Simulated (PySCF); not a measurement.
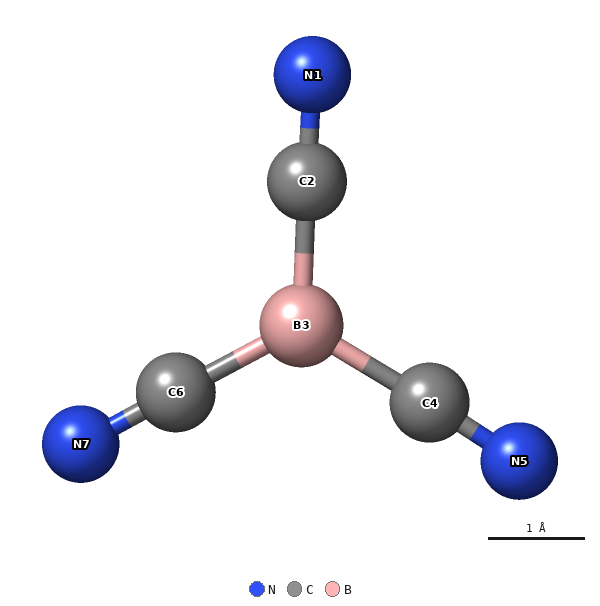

The structure as given in the input (ball-and-stick view, seen on its broad side; atoms are numbered from 1 in the order of the input).

C3BN3: geometry relaxation

- system: C3BN3, SMILES N#CB(C#N)C#N
- method: PBE0-D3(BJ)/def2-SVP geometry optimisation, gas phase (PySCF 2.14.0)

The input:
```
{"job": {"xc": "PBE0", "basis": "def2-SVP", "d3": "d3bj", "grid": 1, "shake": 0.01, "kind": "geom"}, "charge": 0, "multiplicity": 1}
N     -0.189990     2.629970    -0.068130
C     -0.125800     1.507620    -0.046460
B     -0.020360    -0.001910    -0.014070
C      1.403080    -0.648070     0.007980
N      2.403840    -1.147870     0.015660
C     -1.252810    -0.855630     0.016880
N     -2.184000    -1.513210     0.038200
```

The first line tells a small driver script what to run in PySCF; the rest is the geometry in Å.

Machine: 1 CPU thread, shared host.

Launch command:
```bash
OMP_NUM_THREADS=1 python <driver script> task.json out
```

Log:
```
step   0  E = -302.77396262  max force = 0.120536
step   1  E = -302.78344326  max force = 0.020600
step   2  E = -302.78357203  max force = 0.006108
step   3  E = -302.78380993  max force = 0.008029
step   4  E = -302.78390040  max force = 0.001497
step   5  E = -302.78392863  max force = 0.000908
step   6  E = -302.78395302  max force = 0.000366
step   7  E = -302.78395462  max force = 0.000238
optimisation converged
```

Trajectory as extended XYZ (Å, eV, eV/Å), 8 frames, from step=0 to step=7:
```
7
Properties=species:S:1:pos:R:3:forces:R:3 step=0 energy=-8238.89917
N    -0.1900    2.6300   -0.0681   -0.3068   5.0973  -0.0996
C    -0.1258    1.5076   -0.0465    0.2442  -4.5941   0.0679
B    -0.0204   -0.0019   -0.0141    1.5526  -0.1540   0.0690
C     1.4031   -0.6481    0.0080   -6.1982   2.8170  -0.0882
N     2.4038   -1.1479    0.0157    5.3817  -2.6018   0.0519
C    -1.2528   -0.8556    0.0169    1.5969   1.0113  -0.0589
N    -2.1840   -1.5132    0.0382   -2.2704  -1.5758   0.0580
7
Properties=species:S:1:pos:R:3:forces:R:3 step=1 energy=-8239.15716
N    -0.0850    2.7637    0.0756    0.0035  -0.4870   0.0203
C    -0.0398    1.6000    0.0892    0.0298   0.5763   0.0075
B     0.0308    0.0772    0.0807   -0.3264  -0.1901  -0.1423
C     1.3610   -0.6501   -0.0457    1.0593  -0.3755   0.1520
N     2.3928   -1.1977   -0.0603   -0.7907   0.3858  -0.0729
C    -1.2460   -0.7674    0.1544    0.0612   0.0778   0.0137
N    -2.1934   -1.4373    0.1861   -0.0367   0.0127   0.0218
7
Properties=species:S:1:pos:R:3:forces:R:3 step=2 energy=-8239.16066
N    -0.0651    2.7497    0.1067    0.0017  -0.0840   0.0256
C    -0.0340    1.5891    0.0769   -0.0641   0.1152  -0.1469
B     0.0146    0.0638    0.0153    0.0513  -0.0904   0.3141
C     1.3713   -0.6404   -0.0510    0.1667  -0.0824  -0.0132
N     2.4068   -1.1685   -0.0354   -0.1858   0.0889  -0.0550
C    -1.2606   -0.7727    0.1449    0.0392   0.0206  -0.1608
N    -2.2125   -1.4326    0.2227   -0.0091   0.0320   0.0362
7
Properties=species:S:1:pos:R:3:forces:R:3 step=3 energy=-8239.16713
N    -0.0730    2.7436    0.0753   -0.0051   0.1934   0.0050
C    -0.0355    1.5850    0.0842   -0.0418  -0.2176   0.0251
B     0.0194    0.0565    0.0802    0.1816  -0.0026  -0.1431
C     1.3818   -0.6401   -0.0360   -0.4129   0.1604   0.1470
N     2.4146   -1.1636   -0.0733    0.2633  -0.1282  -0.0646
C    -1.2625   -0.7722    0.1541    0.0178  -0.0361   0.0162
N    -2.2245   -1.4207    0.1956   -0.0029   0.0307   0.0143
7
Properties=species:S:1:pos:R:3:forces:R:3 step=4 energy=-8239.16959
N    -0.0906    2.7475    0.0828   -0.0094   0.0246   0.0097
C    -0.0418    1.5880    0.0815    0.0247  -0.0303  -0.0169
B     0.0287    0.0610    0.0657   -0.0054  -0.0093  -0.0247
C     1.3804   -0.6464   -0.0361   -0.0233   0.0556   0.0770
N     2.4106   -1.1796   -0.0693    0.0342  -0.0255  -0.0465
C    -1.2519   -0.7682    0.1516   -0.0059  -0.0314  -0.0159
N    -2.2151   -1.4139    0.2040   -0.0149   0.0163   0.0173
7
Properties=species:S:1:pos:R:3:forces:R:3 step=5 energy=-8239.17036
N    -0.0912    2.7442    0.0833   -0.0046  -0.0008   0.0073
C    -0.0411    1.5845    0.0791    0.0052   0.0045  -0.0183
B     0.0288    0.0577    0.0637   -0.0231   0.0073   0.0019
C     1.3828   -0.6439   -0.0331    0.0174   0.0029   0.0467
N     2.4144   -1.1743   -0.0746    0.0071  -0.0063  -0.0333
C    -1.2531   -0.7703    0.1518    0.0051  -0.0209  -0.0188
N    -2.2203   -1.4095    0.2098   -0.0072   0.0134   0.0145
7
Properties=species:S:1:pos:R:3:forces:R:3 step=6 energy=-8239.17103
N    -0.1008    2.7395    0.0816   -0.0007  -0.0098   0.0007
C    -0.0434    1.5800    0.0747    0.0034   0.0080  -0.0090
B     0.0321    0.0531    0.0649   -0.0114   0.0188   0.0156
C     1.3897   -0.6430   -0.0263    0.0059  -0.0143   0.0002
N     2.4216   -1.1709   -0.0903   -0.0069   0.0049  -0.0066
C    -1.2516   -0.7724    0.1540    0.0091  -0.0082  -0.0076
N    -2.2272   -1.3978    0.2215    0.0007   0.0006   0.0068
7
Properties=species:S:1:pos:R:3:forces:R:3 step=7 energy=-8239.17107
N    -0.1027    2.7395    0.0796    0.0000  -0.0062  -0.0010
C    -0.0439    1.5801    0.0738    0.0023   0.0056  -0.0020
B     0.0326    0.0533    0.0671   -0.0094   0.0122   0.0035
C     1.3900   -0.6429   -0.0259    0.0089  -0.0117  -0.0030
N     2.4214   -1.1710   -0.0960   -0.0074   0.0044  -0.0027
C    -1.2505   -0.7731    0.1562    0.0036  -0.0022   0.0003
N    -2.2266   -1.3974    0.2254    0.0020  -0.0021   0.0049
```

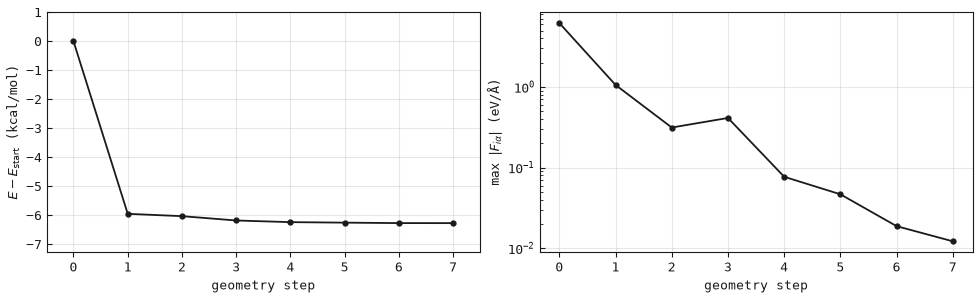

Progress of the relaxation, step by step (steps are counted from 0).

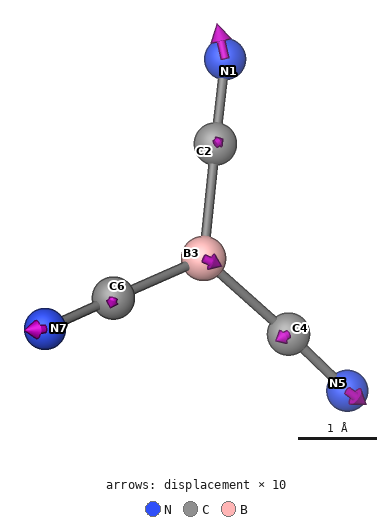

The starting structure with the displacements as pink arrows, magnified 10 times (ball-and-stick view, seen at a tilt). The two geometries are laid on each other by the best rigid fit. The largest move after the best rigid fit is that of N1, 0.048 Å. Largest moves by element: N 0.048 Å, B 0.027 Å, C 0.021 Å. Among the contacts that change: C4–N5 1.119 → 1.161 Å, B3–C4 1.563 → 1.528 Å, B3–C6 1.500 → 1.529 Å, C6–N7 1.140 → 1.161 Å. Among the angles that change: B3–C4–N5 177.8° → 179.9°. The energy falls by 6.27 kcal/mol in 7 geometry steps. The largest force component goes from 6.2 to 0.012 eV/Å. (Atoms are counted from 1 in the order of the input.)

Summary:

- outcome: converged
- total energy: −302.783955 hartree
- dipole moment: 0.02 D
- point group: D3h
- wall time: 23 s
- peak memory: 0.39 GiB

Hardware: one thread of Arm Neoverse V1. The machine was shared with other jobs.
